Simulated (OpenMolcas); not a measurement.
# GaBr (SMILES [Ga][Br]), step by step

Aim: a single-point energy (HF/ANO-RCC-VDZP), then a single-point energy (CASSCF(10,10)/ANO-RCC-VDZP), then a single-point energy (CASPT2(10,10)/ANO-RCC-VDZP) of GaBr. 

The calculation is run with OpenMolcas 26.06.

## (1) The system as given

The species is GaBr (2 atoms), meant as a singlet with charge 0. As SMILES, `[Ga][Br]`. The shape comes from GFN2-xTB, which is rough for such elements, and wasn't checked as a minimum.

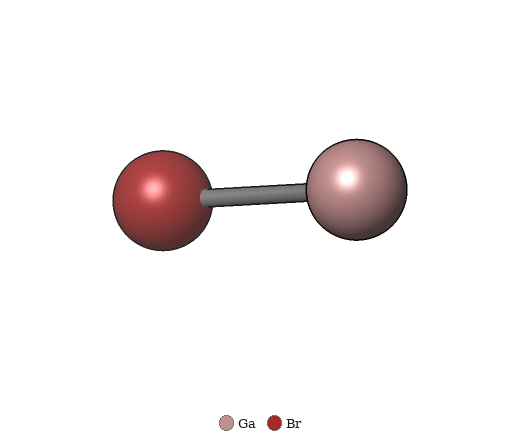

Viewed from a chosen angle; gallium pink, bromine red.

## (2) The energy at HF/ANO-RCC-VDZP (DKH2) (run 1)

Input file step1.inp:

```
* BrGa Hartree-Fock

&gateway
 coord
 2
 angstrom
 Ga       0.000000       0.000000       0.000000
 Br       0.000000       0.000000       2.401950
 basis=ANO-RCC-VDZP
 group=NoSym

&seward

&scf
 prorbitals=0
```

The run is started by

```sh
$ export MOLCAS_MEM=1860
$ pymolcas step1.inp > step1.log
```

Output:

```text
--- Start Module: gateway ---
[...]
--- Stop Module: gateway /rc=_RC_ALL_IS_WELL_ ---
--- Start Module: seward ---
[...]
      Basis functions           54
--- Stop Module: seward /rc=_RC_ALL_IS_WELL_ ---
[...]
--- Start Module: scf ---
[...]
       Convergence after  10 Iterations
[...]
::    Total SCF energy                              -4546.5439696605
[...]
      Total spin, S                                     0.0000000000
[...]
      Total electronic charge=   66.000000
      Total            charge=   -0.000000
[...]
      Dipole Moment (debye):
      Origin of the operator (angstrom)=    0.0000    0.0000    1.2821
                   X=  4.3855E-11               Y= -9.8380E-12               Z= -3.3227E+00           Total=  3.3227E+00
      Quadrupole Moment (debye*angstrom):
[...]
--- Stop Module: scf /rc=_RC_ALL_IS_WELL_ ---
[...]
```

It took 4.5 s on 1 thread of Arm Neoverse V2, shared host; peak memory 0.39 GiB.

## (3) The energy at CASSCF(10,10)/ANO-RCC-VDZP (DKH2) (run 2)

Input file step2.inp:

```
&gateway
  coord
  2
  angstrom
  Ga       0.000000       0.000000       0.000000
  Br       0.000000       0.000000       2.401950
  basis
  ANO-RCC-VDZP
  group
  NoSym

&seward

&rasscf
  fileorb
  $CurrDir/step1.ScfOrb
  spin
  1
  nactel
  10 0 0
  inactive
  28
  ras2
  10
  orblisting
  Nothing
  orbappear
  Compact
```

The run is started by

```sh
$ export MOLCAS_MEM=1860
$ pymolcas step2.inp > step2.log
```

Output:

```text
--- Start Module: gateway ---
[...]
--- Stop Module: gateway /rc=_RC_ALL_IS_WELL_ ---
--- Start Module: seward ---
[...]
      Basis functions           54
--- Stop Module: seward /rc=_RC_ALL_IS_WELL_ ---
[...]
--- Start Module: rasscf ---
[...]
      Number of active orbitals                 10
[...]
      Spin quantum number                      0.0
[...]
      Active orbitals                           10
[...]
      Number of CSFs                         19404
[...]
      Number of root(s) required                 1
[...]
      Convergence after 32 iterations
[...]
      printout of CI-coefficients larger than  0.05 for root  1
      energy=   -4546.620182
      conf/sym  1111111111     Coeff  Weight
             1  2222200000   0.97106 0.94295
            27  2222020000  -0.13231 0.01751
           212  2022200200  -0.05443 0.00296
           304  2u2u20dd00  -0.06035 0.00364
           330  2uu2200d0d   0.05208 0.00271
      Natural orbitals and occupation numbers for root  1
      sym 1:   1.997980   1.971049   1.977987   1.979105   1.957171   0.045604   0.018300   0.021526   0.015493   0.015786
      ************************************************************************************************************************
      *                                                    Final results                                                     *
[...]
::    RASSCF root number  1 Total energy:  -4546.62018184
[...]
      Total electronic charge=   66.000000
      Total            charge=   -0.000000
[...]
      Dipole Moment (debye):
      Origin of the operator (angstrom)=    0.0000    0.0000    1.2821
                   X=  4.0930E-11               Y= -8.4117E-12               Z= -3.3418E+00           Total=  3.3418E+00
      Quadrupole Moment (debye*angstrom):
[...]
--- Stop Module: rasscf /rc=_RC_ALL_IS_WELL_ ---
[...]
```

It took 11 s on 1 thread of Arm Neoverse V2, shared host; peak memory 0.39 GiB.

## (4) A single-point energy at CASPT2(10,10)/ANO-RCC-VDZP (DKH2, ipea shift 0.25 Eh, pt2 variant SS) (run 3)

Input file step3.input:

```
&GATEWAY
  Coord
  2
  angstrom
  Ga       0.000000       0.000000       0.000000
  Br       0.000000       0.000000       2.401950
  Basis
  ANO-RCC-VDZP
  Group
  NoSym

&SEWARD

&RASSCF
  FileOrb
  $CurrDir/step2.RasOrb
  Spin
  1
  Nactel
  10 0 0
  Inactive
  28
  Ras2
  10
  OrbListing
  Nothing
  OrbAppear
  Compact

&CASPT2
  Imaginary
  0.2
```

The run is started by

```sh
$ export MOLCAS_MEM=1860
$ pymolcas step3.input > step3.log
```

Output:

```text
--- Start Module: gateway ---
[...]
--- Stop Module: gateway /rc=_RC_ALL_IS_WELL_ ---
[...]
      Basis functions           54
[...]
--- Start Module: rasscf ---
[...]
      Number of active orbitals                 10
[...]
      Spin quantum number                      0.0
[...]
      Active orbitals                           10
[...]
      Number of CSFs                         19404
[...]
      Number of root(s) required                 1
[...]
      Convergence after  6 iterations
[...]
      printout of CI-coefficients larger than  0.05 for root  1
      energy=   -4546.620182
      conf/sym  1111111111     Coeff  Weight
             1  2222200000   0.97106 0.94296
            27  2222020000  -0.13230 0.01750
           212  2022200200  -0.05442 0.00296
           304  2u2u20dd00  -0.06036 0.00364
           330  2uu2200d0d   0.05208 0.00271
      Natural orbitals and occupation numbers for root  1
      sym 1:   1.997980   1.971050   1.977987   1.979105   1.957178   0.045597   0.018300   0.021525   0.015493   0.015786
      ************************************************************************************************************************
      *                                                    Final results                                                     *
[...]
::    RASSCF root number  1 Total energy:  -4546.62018183
[...]
      Total electronic charge=   66.000000
      Total            charge=   -0.000000
[...]
      Dipole Moment (debye):
      Origin of the operator (angstrom)=    0.0000    0.0000    1.2821
                   X=  4.4855E-11               Y= -6.9936E-12               Z= -3.3421E+00           Total=  3.3421E+00
      Quadrupole Moment (debye*angstrom):
[...]
--- Stop Module: rasscf /rc=_RC_ALL_IS_WELL_ ---
[...]
--- Start Module: caspt2 ---
[...]
      E2 (Variational):          -0.0817824025
      Total energy:           -4546.7019642369
[...]
      Reference weight:           0.95924
[...]
::    CASPT2 Root  1     Total energy:  -4546.70196424
[...]
--- Stop Module: caspt2 /rc=_RC_ALL_IS_WELL_ ---
[...]
```

Wall time 11 s (1 thread of Arm Neoverse V2, shared host); peak memory 0.39 GiB.

## (5) Results

| quantity | value |
| --- | --- |
| run 1, HF/ANO-RCC-VDZP: total energy | -4546.54397 Eh |
| run 1, HF/ANO-RCC-VDZP: dipole moment | 3.32 D |
| run 1, HF/ANO-RCC-VDZP: HOMO energy | -9.50 eV |
| run 1, HF/ANO-RCC-VDZP: LUMO energy | 0.88 eV |
| run 1, HF/ANO-RCC-VDZP: HOMO–LUMO gap | 10.37 eV |
| run 2, CASSCF(10,10)/ANO-RCC-VDZP: total energy | -4546.62018 Eh |
| run 2, CASSCF(10,10)/ANO-RCC-VDZP: dipole moment (CASSCF density) | 3.34 D |
| run 3, CASPT2(10,10)/ANO-RCC-VDZP: total energy | -4546.70196 Eh |
| run 3, CASPT2(10,10)/ANO-RCC-VDZP: dipole moment (CASSCF density) | 3.34 D |
